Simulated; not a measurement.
**P24 sheet: levels of theory**

The task, for P24 sheet: compare levels of theory; the runs are relaxing the atoms and single point.

Program: an electronic-structure code. Level of theory: DFT PBE+D3(BJ), scalar-relativistic, plane waves, PAW, and further levels as typed in the inputs. These are calculated values, not measurements.

### Step 1. Starting point

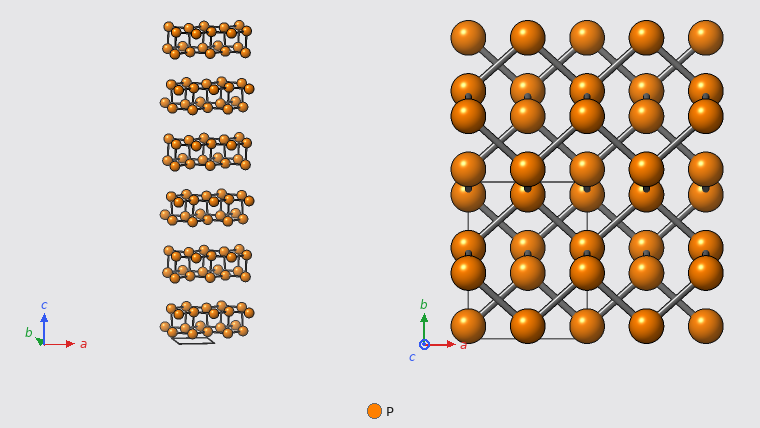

The starting structure, seen from the side (left, normal up) and from above (right) (phosphorus orange). 2×2×1 cells are drawn. Atoms on the faces are drawn again on the opposite ones.

Structure file:

```xyz
24
Lattice="3.3136 0.0000 0.0000 0.0000 4.3763 0.0000 0.0000 0.0000 44.3258" Properties=species:S:1:pos:R:3 pbc="T T T"
P     0.0000    0.3526   10.1308
P     0.0000    4.0237    8.0000
P     1.6568    2.5407    8.0000
P     1.6568    1.8356   10.1308
P     1.6568    0.3526   15.3698
P     1.6568    4.0237   13.2390
P     0.0000    2.5407   13.2390
P     0.0000    1.8356   15.3698
P     0.0000    0.3526   20.6088
P     0.0000    4.0237   18.4780
P     1.6568    2.5407   18.4780
P     1.6568    1.8356   20.6088
P     1.6568    0.3526   25.8478
P     1.6568    4.0237   23.7170
P     0.0000    2.5407   23.7170
P     0.0000    1.8356   25.8478
P     0.0000    0.3526   31.0868
P     0.0000    4.0237   28.9560
P     1.6568    2.5407   28.9560
P     1.6568    1.8356   31.0868
P     1.6568    0.3526   36.3258
P     1.6568    4.0237   34.1950
P     0.0000    2.5407   34.1950
P     0.0000    1.8356   36.3258
```

### Step 2. Relaxing the atoms: P24 sheet, no spin

Input file input.yaml:

```yaml
crystal:
  lattice:
    - [3.3136, 0.0, 0.0]
    - [0.0, 4.3763, 0.0]
    - [0.0, 0.0, 44.32580608]
  atoms:
    - { symbol: P, position: [0.0, 0.08056, 0.2285532284] }
    - { symbol: P, position: [0.0, 0.91944, 0.1804817714] }
    - { symbol: P, position: [0.5, 0.58056, 0.1804817714] }
    - { symbol: P, position: [0.5, 0.41944, 0.2285532284] }
    - { symbol: P, position: [0.5, 0.08056, 0.3467462284] }
    - { symbol: P, position: [0.5, 0.91944, 0.2986747714] }
    - { symbol: P, position: [0.0, 0.58056, 0.2986747714] }
    - { symbol: P, position: [0.0, 0.41944, 0.3467462284] }
    - { symbol: P, position: [0.0, 0.08056, 0.4649392285] }
    - { symbol: P, position: [0.0, 0.91944, 0.4168677715] }
    - { symbol: P, position: [0.5, 0.58056, 0.4168677715] }
    - { symbol: P, position: [0.5, 0.41944, 0.4649392285] }
    - { symbol: P, position: [0.5, 0.08056, 0.5831322285] }
    - { symbol: P, position: [0.5, 0.91944, 0.5350607715] }
    - { symbol: P, position: [0.0, 0.58056, 0.5350607715] }
    - { symbol: P, position: [0.0, 0.41944, 0.5831322285] }
    - { symbol: P, position: [0.0, 0.08056, 0.7013252286] }
    - { symbol: P, position: [0.0, 0.91944, 0.6532537716] }
    - { symbol: P, position: [0.5, 0.58056, 0.6532537716] }
    - { symbol: P, position: [0.5, 0.41944, 0.7013252286] }
    - { symbol: P, position: [0.5, 0.08056, 0.8195182286] }
    - { symbol: P, position: [0.5, 0.91944, 0.7714467716] }
    - { symbol: P, position: [0.0, 0.58056, 0.7714467716] }
    - { symbol: P, position: [0.0, 0.41944, 0.8195182286] }
  periodic: [true, true, false]
scf:
  occupations: { method: gaussian, width: 0.02 }
  n_extra_bands: 6
output:
  forces: true
  stress: false
  write_density: true
  write_potential: true
  elf: true
  volumetric_format: npy
kpoints:
  mp_grid: { grid: [12, 9, 1] }
hamiltonian:
  xc: pbe
  dispersion: d3bj
relax:
  f_tol: 0.006
  max_steps: 100
```

Launch:

```console
$ dft run input.yaml --threads 8 --pin off --max-ram 24576MiB --backend cpu --events-out ev --progress --plain --runs-dir out
```

What it wrote:

```text
Warning: crystal.periodic: the lattice vector that does not repeat stood 0.000° off the slab's normal, 44.326 Å along it as the deck builds it. The run solves the slab on a vector along the normal, 80.452 Å long, with every atom where it was (on the deck's vector they left 16.00 Å outside them, and the widest stretch free of ions among them is 3.11 Å). A fractional position that the run reports is one of the run's cell, which starts as this one, and not of the deck's: it goes into a deck with that cell's vectors. The slab on that cell runs as it stands in a deck that lists each atom with its symbol and moment, types crystal.periodic and leaves out crystal.checkpoint, crystal.saddle_side, crystal.structure_sha256, crystal.space_group, crystal.setting, crystal.reduce_to_primitive, crystal.supercell, crystal.defects and each atom's wyckoff. Where those keys changed the vectors of the plane, lay the indices of each lattice_plane and lattice_line anew on these rows. Along the normal they count this vector already. An outside_sphere can name other atoms there (type this run's as sites). In the order of the run's atom list the slab is: crystal.lattice: [[3.3136, 0.0, 0.0], [0.0, 4.3763, 0.0], [0.0, 0.0, 80.45161215979485]]; position: [0.0, 0.08055999999999999, 0.12592421468067425]; position: [0.0, 0.91944, 0.09943865368616235]; position: [0.49999999999999994, 0.5805599999999999, 0.09943865368616235]; position: [0.49999999999999994, 0.4194399999999999, 0.12592421468067425]; position: [0.49999999999999994, 0.08055999999999999, 0.19104410298828972]; position: [0.49999999999999994, 0.91944, 0.16455854199377784]; position: [0.0, 0.5805599999999999, 0.16455854199377784]; position: [0.0, 0.4194399999999999, 0.19104410298828972]; position: [0.0, 0.08055999999999999, 0.25616399135100143]; position: [0.0, 0.91944, 0.22967843035648955]; position: [0.49999999999999994, 0.5805599999999999, 0.22967843035648955]; position: [0.49999999999999994, 0.4194399999999999, 0.25616399135100143]; position: [0.49999999999999994, 0.08055999999999999, 0.3212838796586169]; position: [0.49999999999999994, 0.91944, 0.29479831866410505]; position: [0.0, 0.5805599999999999, 0.29479831866410505]; position: [0.0, 0.4194399999999999, 0.3212838796586169]; position: [0.0, 0.08055999999999999, 0.38640376802132864]; position: [0.0, 0.91944, 0.3599182070268167]; position: [0.49999999999999994, 0.5805599999999999, 0.3599182070268167]; position: [0.49999999999999994, 0.4194399999999999, 0.38640376802132864]; position: [0.49999999999999994, 0.08055999999999999, 0.45152365632894415]; position: [0.49999999999999994, 0.91944, 0.42503809533443215]; position: [0.0, 0.5805599999999999, 0.42503809533443215]; position: [0.0, 0.4194399999999999, 0.45152365632894415];
Warning: RAYON_NUM_THREADS=8 ignored (pool sized by the plan → 8); use --threads N
crystal.periodic: the lattice vector that does not repeat stood 0.000° off the slab's normal, 44.326 Å along it as the deck builds it. The run solves the slab on a vector along the normal, 80.452 Å long, with every atom where it was (on the deck's vector they left 16.00 Å outside them, and the widest stretch free of ions among them is 3.11 Å). A fractional position that the run reports is one of the run's cell, which starts as this one, and not of the deck's: it goes into a deck with that cell's vectors. The slab on that cell runs as it stands in a deck that lists each atom with its symbol and moment, types crystal.periodic and leaves out crystal.checkpoint, crystal.saddle_side, crystal.structure_sha256, crystal.space_group, crystal.setting, crystal.reduce_to_primitive, crystal.supercell, crystal.defects and each atom's wyckoff. Where those keys changed the vectors of the plane, lay the indices of each lattice_plane and lattice_line anew on these rows. Along the normal they count this vector already. An outside_sphere can name other atoms there (type this run's as sites). In the order of the run's atom list the slab is: crystal.lattice: [[3.3136, 0.0, 0.0], [0.0, 4.3763, 0.0], [0.0, 0.0, 80.45161215979485]]; position: [0.0, 0.08055999999999999, 0.12592421468067425]; position: [0.0, 0.91944, 0.09943865368616235]; position: [0.49999999999999994, 0.5805599999999999, 0.09943865368616235]; position: [0.49999999999999994, 0.4194399999999999, 0.12592421468067425]; position: [0.49999999999999994, 0.08055999999999999, 0.19104410298828972]; position: [0.49999999999999994, 0.91944, 0.16455854199377784]; position: [0.0, 0.5805599999999999, 0.16455854199377784]; position: [0.0, 0.4194399999999999, 0.19104410298828972]; position: [0.0, 0.08055999999999999, 0.25616399135100143]; position: [0.0, 0.91944, 0.22967843035648955]; position: [0.49999999999999994, 0.5805599999999999, 0.22967843035648955]; position: [0.49999999999999994, 0.4194399999999999, 0.25616399135100143]; position: [0.49999999999999994, 0.08055999999999999, 0.3212838796586169]; position: [0.49999999999999994, 0.91944, 0.29479831866410505]; position: [0.0, 0.5805599999999999, 0.29479831866410505]; position: [0.0, 0.4194399999999999, 0.3212838796586169]; position: [0.0, 0.08055999999999999, 0.38640376802132864]; position: [0.0, 0.91944, 0.3599182070268167]; position: [0.49999999999999994, 0.5805599999999999, 0.3599182070268167]; position: [0.49999999999999994, 0.4194399999999999, 0.38640376802132864]; position: [0.49999999999999994, 0.08055999999999999, 0.45152365632894415]; position: [0.49999999999999994, 0.91944, 0.42503809533443215]; position: [0.0, 0.5805599999999999, 0.42503809533443215]; position: [0.0, 0.4194399999999999, 0.45152365632894415];
scf.n_extra_bands = 6 over 60 filled bands (N_el = 120.0): the run solves 66 bands
Engine: dft, x86_64-unknown-linux-gnu
Pseudopotentials: kind: paw
Pseudopotential: P, paw, valence charge 5, recommended cutoff 420 eV (normal), P.paw
Functional definition: PBE
  parameter kappa = 0.804
  parameter beta = 0.06672455060314922
  exchange = pbe_x(kappa = kappa, mu = beta*pi^2/3)
  correlation = pbe_c(beta = beta)
Crystal: 24 atoms, lattice volume = 1166.654 Å³
Basis set: ecut = 420 eV, 22953 PW (Γ), exchange–correlation on 48×60×1080 points (8 copies of the dense FFT grid, shifted against one another)
Bands: 66, of which v1, the nominal top of the filled ones, is band 60 counted from 1 (59 counted from 0)
Symmetry: 8 space group operations
Space group: Pbcm (ITA 57), of the structure as read, at distance tolerance 1.1e-4 Å
k-points: 35 of 108
Non-local potential: P, projectors of the file, l = 0: 2, l = 1: 2, l = 2: 2
PAW form: soft (Blöchl's): semilocal exchange-correlation on the pseudo side does not see the compensation charge
PAW one-centre angular grid: P, 110 points (default); XC on 64 Gauss nodes
Initial density: superposition of atomic densities (neutral atoms: chi_scale 0, normalization atom), corrected by the library's trained network
Initial wavefunctions: pseudopotential atomic-orbital guess
Functional: x = pbe(κ = 0.804, μ = 0.2195149727645171), c = pbe(β = 0.06672455060314922)
SCF iter   1: F=—  HF=-18144.247473 eV  |F-HF|=—  |Δ(HF+E_count)|=         —  Δρ=1.48e-3  dr2=2.14e-1  ethr=1.77e-3  ⟨swp⟩=14.7  Hψ=18414  notcnv=0
preconditioner: auto → LDOS  [insulator: Δε(μ)=0.035 eV  Ē_g=7.998 eV  σ=0.020 eV  W_gap=0.78  n_scr=108 (ndim 8)  ℏωp=11.9 eV  f_vac=0.597  D(μ)=1.02/eV (n_scr^D=10)  ε∞_Penn≈3.2  β→1.0]
SCF iter   2: F=—  HF=-18144.331286 eV  |F-HF|=—  |Δ(HF+E_count)|=   8.38e-2  Δρ=2.41e-3  dr2=8.82e-1  ethr=1.78e-4  ⟨swp⟩=6.3  Hψ=6151  notcnv=0  defer=47  recentre
SCF iter   3: F=—  HF=-18144.237120 eV  |F-HF|=—  |Δ(HF+E_count)|=   9.42e-2  Δρ=7.26e-4  dr2=5.33e-2  ethr=1.78e-4  ⟨swp⟩=7.0  Hψ=5451  notcnv=0  defer=54
SCF iter   4: F=—  HF=-18144.231306 eV  |F-HF|=—  |Δ(HF+E_count)|=   5.81e-3  Δρ=1.54e-4  dr2=1.61e-3  ethr=4.44e-5  ⟨swp⟩=4.7  Hψ=4615  notcnv=0  defer=48
SCF iter   5: F=—  HF=-18144.231439 eV  |F-HF|=—  |Δ(HF+E_count)|=   1.33e-4  Δρ=5.69e-5  dr2=2.62e-4  ethr=1.34e-6  ⟨swp⟩=3.5  Hψ=5708  notcnv=0  defer=42
SCF iter   6: F=—  HF=-18144.231642 eV  |F-HF|=—  |Δ(HF+E_count)|=   2.03e-4  Δρ=2.17e-5  dr2=3.12e-5  ethr=2.19e-7  ⟨swp⟩=2.8  Hψ=4490  notcnv=0  defer=42
SCF iter   7: F=—  HF=-18144.231638 eV  |F-HF|=—  |Δ(HF+E_count)|=   3.97e-6  Δρ=8.35e-6  dr2=6.84e-6  ethr=2.60e-8  ⟨swp⟩=2.8  Hψ=5052  notcnv=0  defer=42
SCF iter   8: F=-18144.231637 eV  HF=-18144.231637 eV  |F-HF|=6.31e-7  |Δ(HF+E_count)|=   5.32e-7  Δρ=3.08e-6  dr2=7.58e-7  ethr=7.50e-10  ⟨swp⟩=14.9  Hψ=31476  notcnv=0
SCF 1 converged in 8 iterations: F = -18144.231637 eV  dr2 = 7.58e-7
relax step   1: F+E_penalty+E_count = -18144.23163651 eV  Δ(F+E_penalty+E_count) = +0.000e0 eV  max|allowed force component| = 1.194e-1 eV/Å  Δτ_max = 0.0000 Å  (8 SCF iters, dr2 threshold 9.00e-7 eV, accepted)
[... from here on, the SCF cycles and remarks between the steps are left out ...]
relax step   2: F+E_penalty+E_count = -18144.25605499 eV  Δ(F+E_penalty+E_count) = -2.442e-2 eV  max|allowed force component| = 6.749e-2 eV/Å  Δτ_max = 0.1924 Å  (10 SCF iters, dr2 threshold 8.91e-7 eV, accepted)
relax step   3: F+E_penalty+E_count = -18144.27405953 eV  Δ(F+E_penalty+E_count) = -1.800e-2 eV  max|allowed force component| = 1.004e-1 eV/Å  Δτ_max = 0.1948 Å  (9 SCF iters, dr2 threshold 2.85e-7 eV, accepted)
relax step   4: F+E_penalty+E_count = -18144.22748643 eV  Δ(F+E_penalty+E_count) = +4.657e-2 eV  max|allowed force component| = 2.573e-1 eV/Å  Δτ_max = 0.1947 Å  (8 SCF iters, dr2 threshold 3.22e-6 eV, rejected (line search))
relax step   5: F+E_penalty+E_count = -18144.28831182 eV  Δ(F+E_penalty+E_count) = -1.425e-2 eV  max|allowed force component| = 1.106e-2 eV/Å  Δτ_max = 0.0529 Å  (8 SCF iters, dr2 threshold 1.00e-7 eV, accepted)
relax step   6: F+E_penalty+E_count = -18144.28923386 eV  Δ(F+E_penalty+E_count) = -9.220e-4 eV  max|allowed force component| = 7.853e-3 eV/Å  Δτ_max = 0.0228 Å  (8 SCF iters, accepted)
relax step   7: F+E_penalty+E_count = -18144.28953342 eV  Δ(F+E_penalty+E_count) = -2.996e-4 eV  max|allowed force component| = 1.270e-2 eV/Å  Δτ_max = 0.0231 Å  (8 SCF iters, accepted)
relax step   8: F+E_penalty+E_count = -18144.28955059 eV  Δ(F+E_penalty+E_count) = -1.717e-5 eV  max|allowed force component| = 1.016e-2 eV/Å  Δτ_max = 0.0011 Å  (5 SCF iters, accepted)
relax step   9: F+E_penalty+E_count = -18144.28958499 eV  Δ(F+E_penalty+E_count) = -3.440e-5 eV  max|allowed force component| = 1.657e-3 eV/Å  Δτ_max = 0.0015 Å  (6 SCF iters, accepted)
NSCF: frozen V_eff on 35 k-points
the band table was solved once a step of the walk had ended and its energy, with any forces and stress, was formed, with the checks that follow a solve (14277 applications of the Hamiltonian). They found nothing against the state; the energy, forces and stress were not computed again (output.eigenvalues in the input reference)
SCF converged after 6 iterations
Free energy (F): -18144.289585 eV
Harris-Foulkes:  -18144.289585 eV  (|F-HF|=1.80e-9)
Internal energy: -18144.289419 eV  (E = F + TS)
E sigma→0 (E₀):  -18144.289502 eV
Entropy (-TS):   -0.000166 eV (-0.007 meV/atom)
Fermi energy:    -4.415302 eV
--- Per-component energies (eV) ---
  E_band       = -1348.230717
  E_kinetic    = 1682.541878
  E_local      = -896971.563288  (includes V_loc(G=0)·N_el)
  E_nonlocal   = 813.983842
  E_hartree    = 447380.568675
  E_xc         = -1472.008059
  E_vxc        = -1453.640022  (∫ρ·V_xc dr)
  E_paw        = -13663.884076  (= ΣΔE_a)
  E_vpaw       = -180.672128  (= ΣTr[D̂ρ^β])
  E_aug_tail   = 0.000075  (compensation charges beyond the density's cutoff)
  E_ewald      = 444094.612557
  E_disp       = -8.541024  (pairwise vdW)
  E_smearing   = -0.000166  (= −TS)
  E_closure    = 0.000000  (closes the sum)
  Σ components = -18144.289585   (vs F -18144.289585, Δ=0.00e0)
--- Forces (eV/Å), atoms counted from 1 ---
  atom   1  P     -0.00000000    -0.00165659    -0.00028734
  atom   2  P      0.00000000    -0.00020057     0.00050753
  atom   3  P     -0.00000000     0.00020057     0.00050753
  atom   4  P      0.00000000     0.00165659    -0.00028734
  atom   5  P     -0.00000000     0.00021789    -0.00010505
  atom   6  P      0.00000000     0.00104297     0.00025702
  atom   7  P     -0.00000000    -0.00104297     0.00025702
  atom   8  P      0.00000000    -0.00021789    -0.00010505
  atom   9  P     -0.00000000    -0.00162531    -0.00045820
  atom  10  P      0.00000000     0.00029366     0.00053488
  atom  11  P     -0.00000000    -0.00029366     0.00053488
  atom  12  P      0.00000000     0.00162531    -0.00045820
  atom  13  P     -0.00000000    -0.00029366    -0.00053488
  atom  14  P      0.00000000     0.00162531     0.00045820
  atom  15  P     -0.00000000    -0.00162531     0.00045820
  atom  16  P      0.00000000     0.00029366    -0.00053488
  atom  17  P     -0.00000000    -0.00104297    -0.00025702
  atom  18  P      0.00000000    -0.00021789     0.00010505
  atom  19  P     -0.00000000     0.00021789     0.00010505
  atom  20  P      0.00000000     0.00104297    -0.00025702
  atom  21  P     -0.00000000     0.00020057    -0.00050753
  atom  22  P      0.00000000     0.00165659     0.00028734
  atom  23  P     -0.00000000    -0.00165659     0.00028734
  atom  24  P      0.00000000    -0.00020057    -0.00050753
  max |Σ_I F_I| component: 5.55e-17 eV/Å
--- Band table (eV; the first three rows and the last of 35) ---
  k-point 0: bands = ["-20.3200", "-20.2775", "-20.2072", "-20.1312", "-20.0718", "-20.0314", "-17.8981", "-17.7813", "-17.6164", "-17.4480", "-17.3143", "-17.2253", "-14.0191", "-13.9911", "-13.9447", "-13.8966", "-13.8647", "-13.8485", "-11.5115", "-11.3775", "-11.1770", "-10.9358", "-10.6735", "-10.4126", "-10.0591", "-10.0455", "-9.9029", "-9.7905", "-9.6911", "-9.5497", "-9.4515", "-9.3898", "-9.3548", "-9.3375", "-9.2411", "-9.1026", "-8.6620", "-8.6294", "-8.5727", "-8.5121", "-8.4664", "-8.4340", "-7.3481", "-7.3219", "-7.1904", "-7.0244", "-6.9565", "-6.9452", "-6.8591", "-6.7651", "-6.6967", "-6.6503", "-6.5777", "-6.1605", "-5.9249", "-5.6291", "-5.2242", "-4.7887", "-4.4023", "-4.3762", "-4.1339", "-4.0764", "-3.7832", "-3.7294", "-3.7077", "-3.6983"]
[... 3 lines left out ...]
  the weakly bound empty levels are not read free of the cell's end (no_gap_told)
--- Relaxed structure (9 steps of the walk, 8 accepted, 0 SCFs on fresh bases) ---
  F+E_penalty+E_count = -18144.28958499 eV   max|allowed force component| = 1.657e-3 eV/Å
  cell:  # Å, volume = 1166.6536 Å³
    - [3.3136, 0.0, 0.0]
    - [0.0, 4.3763, 0.0]
    - [0.0, 0.0, 80.45161215979485]
  atoms:
    - { symbol: P, position: [-2.6730878252728467e-32, 0.07959352561672024, 0.13035644282796752] }
    - { symbol: P, position: [-2.621412332058e-32, 0.9195966840465872, 0.10378781166763297] }
    - { symbol: P, position: [0.4999999999999999, 0.5804033159534122, 0.10378781166763297] }
    - { symbol: P, position: [0.4999999999999999, 0.42040647438327955, 0.13035644282796752] }
    - { symbol: P, position: [0.4999999999999999, 0.07951269921292534, 0.1937265835180532] }
    - { symbol: P, position: [0.4999999999999999, 0.9203775343104195, 0.16710097434950086] }
    - { symbol: P, position: [9.227005970090919e-33, 0.5796224656895803, 0.16710097434950086] }
    - { symbol: P, position: [2.929168827795195e-33, 0.42048730078707447, 0.1937265835180532] }
    - { symbol: P, position: [2.0639106529163585e-32, 0.07947244698655483, 0.2571179755708622] }
    - { symbol: P, position: [1.8460083091634397e-32, 0.9205158956910713, 0.23048638505623245] }
    - { symbol: P, position: [0.4999999999999999, 0.5794841043089286, 0.23048638505623245] }
    - { symbol: P, position: [0.4999999999999999, 0.42052755301344497, 0.2571179755708622] }
    - { symbol: P, position: [0.4999999999999999, 0.07948410430892867, 0.32047592495887395] }
    - { symbol: P, position: [0.4999999999999999, 0.9205275530134452, 0.29384433444424424] }
    - { symbol: P, position: [2.2088537591647527e-32, 0.5794724469865546, 0.29384433444424424] }
    - { symbol: P, position: [2.0014858923943085e-32, 0.42051589569107123, 0.32047592495887395] }
    - { symbol: P, position: [9.336332947663775e-33, 0.07962246568958045, 0.3838613356656056] }
    - { symbol: P, position: [2.6215358998170535e-33, 0.9204873007870745, 0.3572357264970532] }
    - { symbol: P, position: [0.4999999999999999, 0.5795126992129251, 0.3572357264970532] }
    - { symbol: P, position: [0.4999999999999999, 0.4203775343104194, 0.3838613356656056] }
    - { symbol: P, position: [0.4999999999999999, 0.08040331595341245, 0.44717449834747347] }
    - { symbol: P, position: [0.4999999999999999, 0.9204064743832797, 0.42060586718713866] }
    - { symbol: P, position: [-2.730937692032496e-32, 0.57959352561672, 0.42060586718713866] }
    - { symbol: P, position: [-2.612695367236982e-32, 0.4195966840465874, 0.44717449834747347] }
```

Run time: 99 s. Hardware: 8 threads of AMD EPYC 9R45 (Zen 5), shared host; peak memory 5.2 GiB.

Relaxation path:

```csv
step,E - E(step 1) (eV/cell),largest force component (eV/Å)
1,0.0000,0.1194
2,-0.0244,0.0675
3,-0.0424,0.1004
4,0.0042,0.2573
5,-0.0567,0.0111
6,-0.0576,0.0079
7,-0.0579,0.0127
8,-0.0579,0.0102
9,-0.0579,0.0017
```

Step 1 is the start. Step 4 was tried and not accepted.

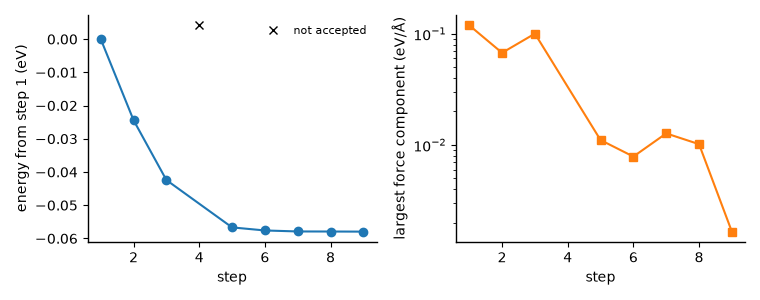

Energy and largest force along the relaxation.

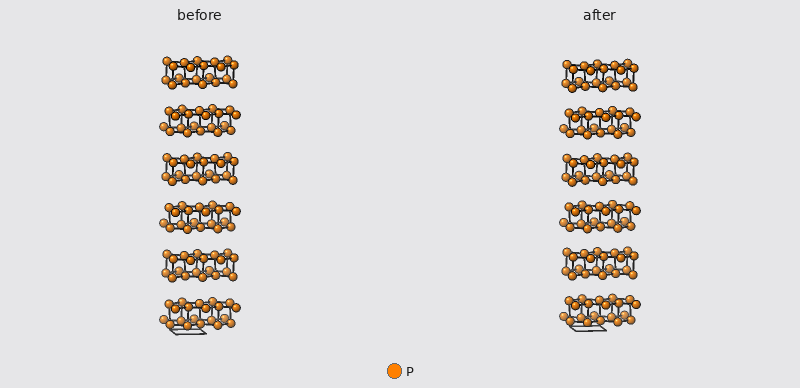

The structure before (left) and after (right) the relaxation, drawn at the same scale.

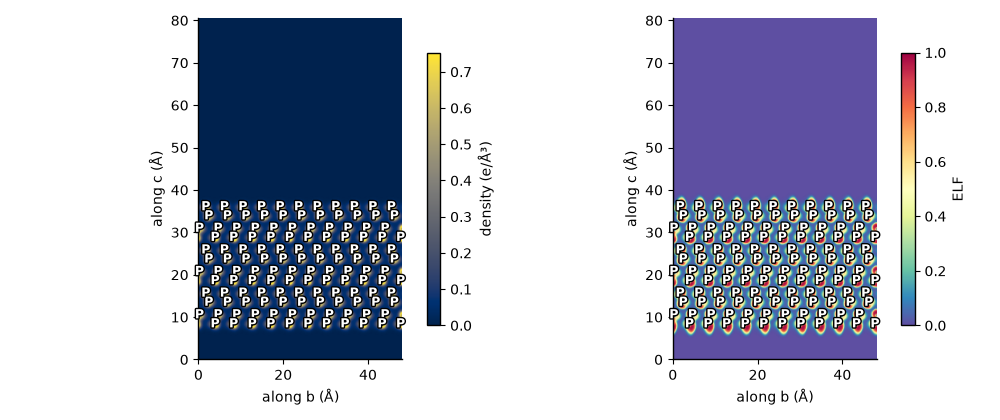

Density (left) and ELF (right) in a lattice plane of the grid's cell (edges 4.38 and 80.45 Å, at 0.000 of the third edge), which holds P. Only atoms in the plane are labelled. Both are smooth fields of the valence electrons: close to the nuclei they are not physical.

Outside the cores ELF peaks at 0.98 beside P, off the lines to its neighbours, 0.9 Å from P; 0.89 on the P–P line, 1.0 Å from P.

[end of part 1 of 2]
